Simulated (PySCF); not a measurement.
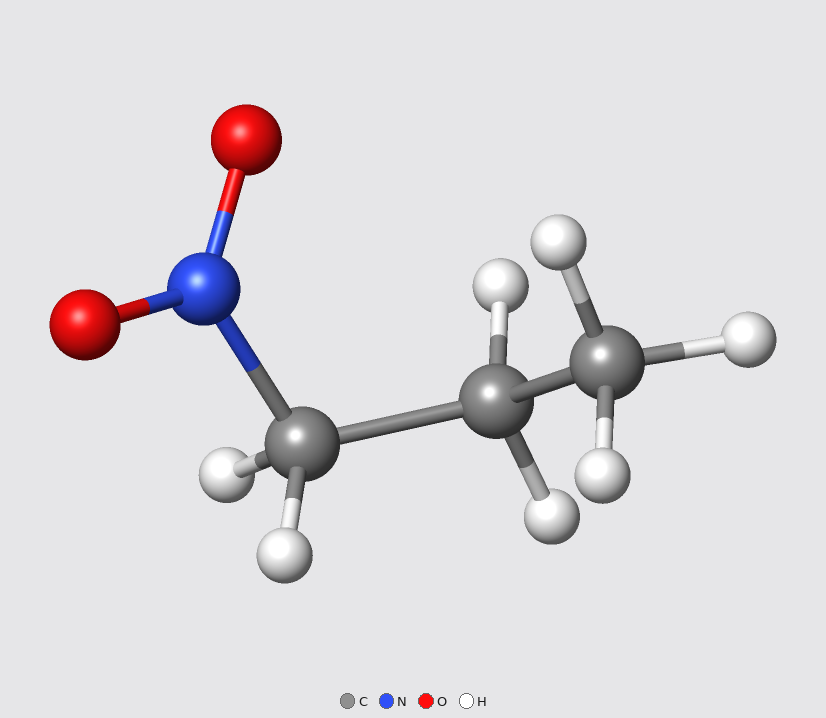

Figure made from data computed with PySCF.

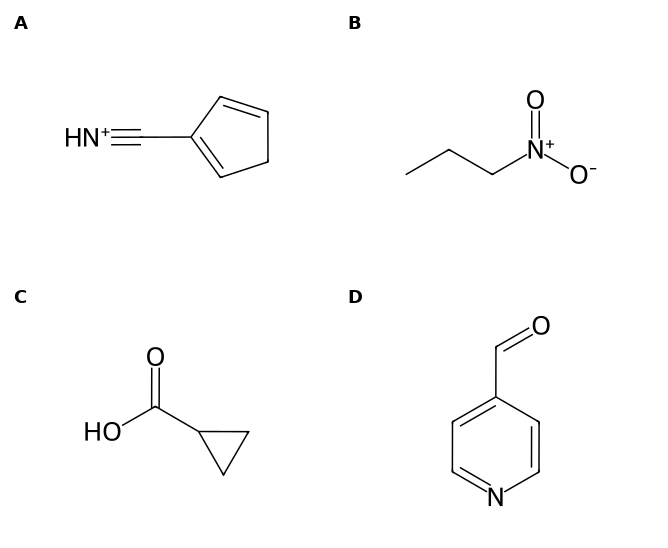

### The first picture shows one of the molecules drawn in the second. Which?

B, `CCC[N+](=O)[O-]`.

Run times: 4 timed runs behind this (inputs of 12 to 13 atoms) took 50 s to 5.9 min of wall time each, on one thread of Arm Neoverse V1. The hosts were shared with other jobs.
